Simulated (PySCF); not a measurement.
# Geometry relaxation of SiH2SF4

System: SiH2SF4, SMILES F[Si](F)(F)F.S.
Method: PBE0-D3(BJ)/def2-SVPD geometry optimisation, gas phase (PySCF 2.14.0).

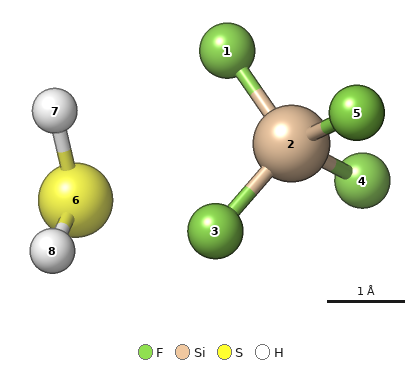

The structure as given in the input (ball-and-stick view, seen at a tilt; atoms are numbered from 1 in the order of the input). Bond lengths as drawn: F–Si 1.56 to 1.58 Å and H–S 1.32 Å.

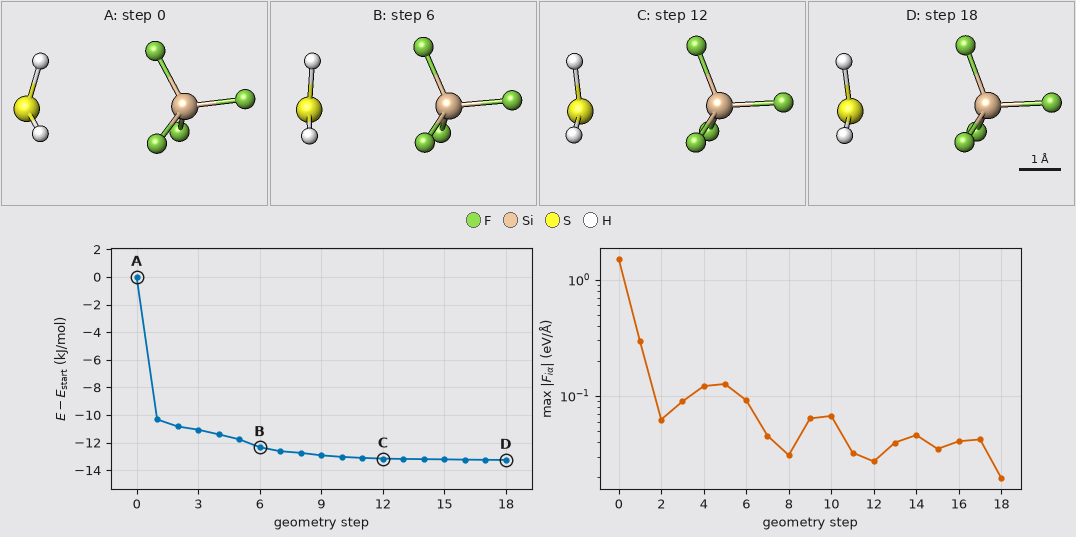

Frames of the relaxation (ball-and-stick view, seen at a tilt) above the curves, on which the letters mark them (steps are counted from 0).

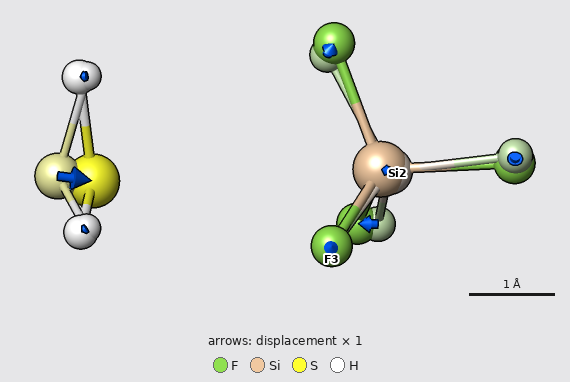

Start (faint) and end (solid) with the displacements as blue arrows, at true length (ball-and-stick view, seen at a tilt). The two geometries are laid on each other by the best rigid fit. The atom that moves furthest after the best rigid fit is S6 (0.43 Å). By element the largest moves are S 0.43 Å, F 0.25 Å, Si 0.10 Å, H 0.10 Å. Among the contacts that change: Si2–F5 1.560 → 1.597 Å, F1–Si2 1.557 → 1.593 Å, S6–H7 1.316 → 1.350 Å, Si2–F3 1.574 → 1.594 Å. Among the angles that change: F1–Si2–F4 108.2° → 111.9°, F1–Si2–F5 110.4° → 107.1°, F4–Si2–F5 110.9° → 107.6°. After 18 geometry steps the energy has fallen by 13.2 kJ/mol. Largest force component: 1.5 eV/Å at the start, 0.019 eV/Å at the end. (Atoms are counted from 1 in the order of the input.)

The input that produced these results follows, with the program's output.

The input:
```
{"job": {"xc": "PBE0", "basis": "def2-SVPD", "d3": "d3bj", "grid": 2, "kind": "geom", "shake": 0.01}, "charge": 0, "multiplicity": 1, "parts": [{"atoms": "0-4", "charge": 0, "multiplicity": 1}, {"atoms": "5-7", "charge": 0, "multiplicity": 1}]}
F      0.675737     1.420644    -0.232222
Si     0.077136    -0.002985    -0.032445
F     -0.009404    -0.703399    -1.438830
F      1.035389    -0.811188     0.932502
F     -1.361909     0.089882     0.561800
S      3.363253     0.270160    -2.163372
H      2.819765     1.468268    -2.133595
H      2.426291    -0.217052    -2.947744
```

The first line tells a small driver script what to run in PySCF; the rest is the geometry in Å.

Run as:
```bash
OMP_NUM_THREADS=1 python <driver script> task.json out
```

The program's output:
```
step   0  E = -1087.37193198  max force = 0.029506
step   1  E = -1087.37586082  max force = 0.005755
step   2  E = -1087.37605460  max force = 0.001214
step   3  E = -1087.37614464  max force = 0.001738
step   4  E = -1087.37627277  max force = 0.002357
step   5  E = -1087.37640903  max force = 0.002458
step   6  E = -1087.37662711  max force = 0.001779
step   7  E = -1087.37673751  max force = 0.000880
step   8  E = -1087.37678277  max force = 0.000599
step   9  E = -1087.37685056  max force = 0.001240
step  10  E = -1087.37689349  max force = 0.001305
step  11  E = -1087.37692139  max force = 0.000630
step  12  E = -1087.37694174  max force = 0.000529
step  13  E = -1087.37695037  max force = 0.000771
step  14  E = -1087.37695640  max force = 0.000893
step  15  E = -1087.37696199  max force = 0.000679
step  16  E = -1087.37696954  max force = 0.000789
step  17  E = -1087.37697477  max force = 0.000818
step  18  E = -1087.37697809  max force = 0.000379
optimisation converged
```

Trajectory as extended XYZ (Å, eV, eV/Å), 19 frames, from step=0 to step=18:
```
8
Properties=species:S:1:pos:R:3:forces:R:3 step=0 energy=-29588.89739
F     0.6757    1.4206   -0.2322    0.4496   1.5173  -0.1192
Si    0.0771   -0.0030   -0.0324    0.8015  -0.8056  -0.0276
F    -0.0094   -0.7034   -1.4388   -0.1124  -0.4905  -0.7558
F     1.0354   -0.8112    0.9325    0.0838  -0.3064   0.2770
F    -1.3619    0.0899    0.5618   -1.2161   0.0924   0.6158
S     3.3632    0.2702   -2.1634    1.1317  -0.5565   0.6158
H     2.8198    1.4683   -2.1336   -0.4190   0.8909   0.0020
H     2.4263   -0.2170   -2.9477   -0.7192  -0.3416  -0.6080
8
Properties=species:S:1:pos:R:3:forces:R:3 step=1 energy=-29589.00430
F     0.6452    1.6004   -0.3202    0.0915   0.0197  -0.0475
Si    0.0850    0.1211   -0.1438   -0.0267  -0.1267   0.0744
F    -0.0419   -0.6018   -1.5591   -0.0068   0.0708   0.0061
F     1.0043   -0.7382    0.8273    0.0409   0.0328  -0.0330
F    -1.3642    0.2297    0.5077   -0.0717  -0.0005  -0.0087
S     3.3881    0.1339   -2.0066   -0.2959   0.1095  -0.0811
H     2.8489    1.3805   -2.0138    0.1054  -0.1837  -0.0214
H     2.4411   -0.3424   -2.8558    0.1633   0.0780   0.1112
8
Properties=species:S:1:pos:R:3:forces:R:3 step=2 energy=-29589.00957
F     0.6656    1.5910   -0.3237    0.0371   0.0143  -0.0031
Si    0.0875    0.1183   -0.1412    0.0046  -0.0487   0.0208
F    -0.0466   -0.5919   -1.5614   -0.0254   0.0219  -0.0074
F     1.0128   -0.7446    0.8204   -0.0035   0.0142  -0.0086
F    -1.3629    0.2343    0.5089    0.0051  -0.0021  -0.0051
S     3.3725    0.1336   -1.9983   -0.0624  -0.0081   0.0410
H     2.8486    1.3781   -2.0182    0.0226  -0.0032  -0.0233
H     2.4402   -0.3374   -2.8544    0.0219   0.0118  -0.0144
8
Properties=species:S:1:pos:R:3:forces:R:3 step=3 energy=-29589.01202
F     0.6907    1.5827   -0.3224   -0.0075   0.0007   0.0206
Si    0.0938    0.1164   -0.1411    0.0291   0.0171  -0.0223
F    -0.0581   -0.5798   -1.5662   -0.0212  -0.0047  -0.0045
F     1.0187   -0.7560    0.8113   -0.0169  -0.0105   0.0035
F    -1.3540    0.2422    0.5138    0.0274   0.0025   0.0047
S     3.3533    0.1297   -1.9846    0.0273  -0.0561   0.0894
H     2.8499    1.3792   -2.0238   -0.0076   0.0621  -0.0264
H     2.4373   -0.3335   -2.8578   -0.0307  -0.0111  -0.0650
8
Properties=species:S:1:pos:R:3:forces:R:3 step=4 energy=-29589.01551
F     0.7373    1.5716   -0.3123   -0.0699  -0.0120   0.0450
Si    0.1091    0.1159   -0.1421    0.0601   0.0994  -0.0734
F    -0.0820   -0.5519   -1.5759   -0.0010  -0.0383   0.0004
F     1.0280   -0.7825    0.7905   -0.0219  -0.0415   0.0184
F    -1.3300    0.2599    0.5279    0.0314   0.0095   0.0214
S     3.3106    0.1165   -1.9541    0.0821  -0.0920   0.1212
H     2.8561    1.3806   -2.0364   -0.0207   0.1016  -0.0296
H     2.4310   -0.3262   -2.8714   -0.0602  -0.0267  -0.1035
8
Properties=species:S:1:pos:R:3:forces:R:3 step=5 energy=-29589.01922
F     0.7729    1.5709   -0.2937   -0.0937  -0.0079   0.0482
Si    0.1263    0.1207   -0.1429    0.0687   0.1264  -0.0893
F    -0.1004   -0.5205   -1.5837    0.0140  -0.0529  -0.0025
F     1.0365   -0.8060    0.7697   -0.0096  -0.0503   0.0299
F    -1.3032    0.2763    0.5452    0.0096   0.0111   0.0313
S     3.2606    0.0962   -1.9224    0.0655  -0.0858   0.1063
H     2.8688    1.3780   -2.0498   -0.0090   0.0837  -0.0270
H     2.4265   -0.3203   -2.8935   -0.0454  -0.0242  -0.0969
8
Properties=species:S:1:pos:R:3:forces:R:3 step=6 energy=-29589.02515
F     0.8033    1.5886   -0.2550   -0.0693   0.0117   0.0282
Si    0.1526    0.1371   -0.1428    0.0488   0.0915  -0.0782
F    -0.1165   -0.4710   -1.5912    0.0112  -0.0395  -0.0028
F     1.0510   -0.8279    0.7428    0.0186  -0.0407   0.0369
F    -1.2636    0.2953    0.5731   -0.0355   0.0068   0.0340
S     3.1724    0.0564   -1.8777    0.0098  -0.0294   0.0315
H     2.8995    1.3641   -2.0686    0.0159   0.0103  -0.0114
H     2.4271   -0.3151   -2.9388    0.0005  -0.0107  -0.0382
8
Properties=species:S:1:pos:R:3:forces:R:3 step=7 energy=-29589.02815
F     0.7948    1.6165   -0.2268   -0.0104   0.0108  -0.0066
Si    0.1631    0.1552   -0.1404    0.0000   0.0126  -0.0297
F    -0.1225   -0.4428   -1.5907    0.0037  -0.0051   0.0105
F     1.0612   -0.8239    0.7330    0.0218   0.0008   0.0137
F    -1.2475    0.3004    0.5917   -0.0453  -0.0020   0.0197
S     3.1191    0.0265   -1.8579   -0.0163   0.0210  -0.0227
H     2.9294    1.3461   -2.0787    0.0244  -0.0364  -0.0003
H     2.4373   -0.3171   -2.9725    0.0221  -0.0017   0.0154
8
Properties=species:S:1:pos:R:3:forces:R:3 step=8 energy=-29589.02939
F     0.7719    1.6300   -0.2276    0.0098  -0.0026  -0.0227
Si    0.1553    0.1625   -0.1383   -0.0252  -0.0209   0.0133
F    -0.1254   -0.4454   -1.5855    0.0081   0.0100   0.0137
F     1.0620   -0.8072    0.7381    0.0071   0.0270  -0.0045
F    -1.2564    0.2972    0.5958   -0.0208  -0.0044   0.0018
S     3.1221    0.0189   -1.8586   -0.0260   0.0206  -0.0214
H     2.9437    1.3394   -2.0827    0.0234  -0.0308  -0.0030
H     2.4449   -0.3219   -2.9772    0.0237   0.0011   0.0229
8
Properties=species:S:1:pos:R:3:forces:R:3 step=9 energy=-29589.03123
F     0.7275    1.6531   -0.2413    0.0236  -0.0114  -0.0308
Si    0.1350    0.1774   -0.1329   -0.0497  -0.0493   0.0638
F    -0.1336   -0.4543   -1.5716    0.0011   0.0202   0.0073
F     1.0619   -0.7661    0.7522   -0.0198   0.0440  -0.0160
F    -1.2785    0.2950    0.6041    0.0322  -0.0042  -0.0291
S     3.1248    0.0041   -1.8558   -0.0229   0.0075  -0.0086
H     2.9804    1.3252   -2.0955    0.0177  -0.0094  -0.0082
H     2.4625   -0.3335   -2.9840    0.0177   0.0026   0.0216
8
Properties=species:S:1:pos:R:3:forces:R:3 step=10 energy=-29589.03240
F     0.6905    1.6697   -0.2626    0.0227  -0.0094  -0.0219
Si    0.1129    0.1906   -0.1277   -0.0469  -0.0371   0.0671
F    -0.1462   -0.4647   -1.5568   -0.0057   0.0133  -0.0046
F     1.0551   -0.7256    0.7695   -0.0272   0.0275  -0.0133
F    -1.3013    0.2999    0.6099    0.0502   0.0017  -0.0370
S     3.1248   -0.0087   -1.8493   -0.0098  -0.0059   0.0116
H     3.0223    1.3113   -2.1116    0.0112   0.0106  -0.0096
H     2.4814   -0.3458   -2.9876    0.0054  -0.0005   0.0078
8
Properties=species:S:1:pos:R:3:forces:R:3 step=11 energy=-29589.03316
F     0.6786    1.6764   -0.2777    0.0121  -0.0067  -0.0070
Si    0.0995    0.1995   -0.1256   -0.0258  -0.0057   0.0324
F    -0.1610   -0.4667   -1.5491   -0.0064  -0.0013  -0.0101
F     1.0443   -0.7056    0.7792   -0.0183   0.0044  -0.0051
F    -1.3135    0.3137    0.6120    0.0323   0.0081  -0.0236
S     3.1143   -0.0172   -1.8385    0.0041  -0.0109   0.0207
H     3.0568    1.3004   -2.1242    0.0058   0.0160  -0.0058
H     2.4953   -0.3548   -2.9896   -0.0038  -0.0040  -0.0015
8
Properties=species:S:1:pos:R:3:forces:R:3 step=12 energy=-29589.03371
F     0.6810    1.6747   -0.2943   -0.0057  -0.0044   0.0089
Si    0.0882    0.2047   -0.1282    0.0091   0.0272  -0.0163
F    -0.1759   -0.4691   -1.5475   -0.0002  -0.0123  -0.0070
F     1.0258   -0.6979    0.7855   -0.0050  -0.0172   0.0011
F    -1.3240    0.3350    0.6057   -0.0030   0.0137  -0.0025
S     3.1099   -0.0205   -1.8264    0.0109  -0.0117   0.0201
H     3.0834    1.2937   -2.1322    0.0005   0.0106   0.0012
H     2.5047   -0.3629   -2.9831   -0.0066  -0.0058  -0.0053
8
Properties=species:S:1:pos:R:3:forces:R:3 step=13 energy=-29589.03395
F     0.6905    1.6717   -0.3040   -0.0155   0.0001   0.0138
Si    0.0827    0.2083   -0.1348    0.0279   0.0333  -0.0396
F    -0.1835   -0.4679   -1.5528    0.0044  -0.0111  -0.0019
F     1.0083   -0.7004    0.7847    0.0035  -0.0217   0.0033
F    -1.3299    0.3553    0.5934   -0.0247   0.0131   0.0079
S     3.1094   -0.0225   -1.8154    0.0104  -0.0072   0.0101
H     3.0961    1.2898   -2.1320   -0.0023  -0.0010   0.0076
H     2.5088   -0.3688   -2.9735   -0.0037  -0.0055  -0.0012
8
Properties=species:S:1:pos:R:3:forces:R:3 step=14 energy=-29589.03411
F     0.7004    1.6717   -0.3170   -0.0180   0.0100   0.0107
Si    0.0745    0.2162   -0.1487    0.0368   0.0201  -0.0459
F    -0.1888   -0.4638   -1.5657    0.0075  -0.0006   0.0019
F     0.9813   -0.7024    0.7796    0.0109  -0.0163   0.0048
F    -1.3411    0.3847    0.5679   -0.0387   0.0063   0.0126
S     3.1152   -0.0281   -1.7983    0.0035   0.0011  -0.0050
H     3.1100    1.2825   -2.1251   -0.0044  -0.0168   0.0142
H     2.5142   -0.3795   -2.9552    0.0025  -0.0039   0.0068
8
Properties=species:S:1:pos:R:3:forces:R:3 step=15 energy=-29589.03426
F     0.7046    1.6810   -0.3299   -0.0069   0.0199  -0.0011
Si    0.0656    0.2310   -0.1686    0.0258  -0.0094  -0.0285
F    -0.1900   -0.4516   -1.5861    0.0066   0.0150   0.0010
F     0.9520   -0.6987    0.7688    0.0121   0.0000   0.0053
F    -1.3554    0.4170    0.5332   -0.0349  -0.0058   0.0094
S     3.1197   -0.0409   -1.7750   -0.0053   0.0095  -0.0190
H     3.1268    1.2678   -2.1109   -0.0053  -0.0278   0.0173
H     2.5226   -0.3953   -2.9335    0.0081  -0.0014   0.0157
8
Properties=species:S:1:pos:R:3:forces:R:3 step=16 energy=-29589.03447
F     0.7006    1.7014   -0.3436    0.0129   0.0210  -0.0153
Si    0.0566    0.2526   -0.1938   -0.0007  -0.0406   0.0062
F    -0.1859   -0.4299   -1.6136    0.0014   0.0278  -0.0039
F     0.9251   -0.6857    0.7529    0.0042   0.0215   0.0033
F    -1.3724    0.4466    0.4912   -0.0114  -0.0171  -0.0002
S     3.1222   -0.0614   -1.7466   -0.0119   0.0128  -0.0225
H     3.1451    1.2454   -2.0889   -0.0044  -0.0262   0.0136
H     2.5335   -0.4164   -2.9094    0.0098   0.0008   0.0189
8
Properties=species:S:1:pos:R:3:forces:R:3 step=17 energy=-29589.03461
F     0.6944    1.7205   -0.3540    0.0191   0.0115  -0.0172
Si    0.0521    0.2699   -0.2117   -0.0169  -0.0421   0.0246
F    -0.1810   -0.4087   -1.6348   -0.0036   0.0237  -0.0067
F     0.9132   -0.6700    0.7409   -0.0037   0.0277   0.0008
F    -1.3828    0.4605    0.4635    0.0105  -0.0161  -0.0069
S     3.1193   -0.0786   -1.7260   -0.0081   0.0060  -0.0115
H     3.1566    1.2265   -2.0711   -0.0027  -0.0113   0.0056
H     2.5416   -0.4325   -2.8943    0.0054   0.0004   0.0113
8
Properties=species:S:1:pos:R:3:forces:R:3 step=18 energy=-29589.03470
F     0.6894    1.7321   -0.3654    0.0109   0.0011  -0.0094
Si    0.0486    0.2804   -0.2222   -0.0136  -0.0195   0.0192
F    -0.1790   -0.3958   -1.6472   -0.0043   0.0095  -0.0055
F     0.9082   -0.6546    0.7361   -0.0050   0.0163  -0.0002
F    -1.3895    0.4662    0.4477    0.0155  -0.0069  -0.0059
S     3.1184   -0.0893   -1.7135   -0.0023  -0.0023   0.0023
H     3.1632    1.2145   -2.0605   -0.0016   0.0027  -0.0008
H     2.5469   -0.4434   -2.8843    0.0004  -0.0008   0.0004
```

Results in brief:

| quantity | value |
| --- | --- |
| outcome | converged |
| total energy | −1087.376978 hartree |
| dipole moment | 1.40 D |
| point group | C1 |
| hardware | 1 CPU thread, shared host |
| wall time | 3.7 min |
| peak memory | 0.77 GiB |

Hardware: one thread of Intel Xeon Platinum 8259CL. The machine was shared with other jobs.
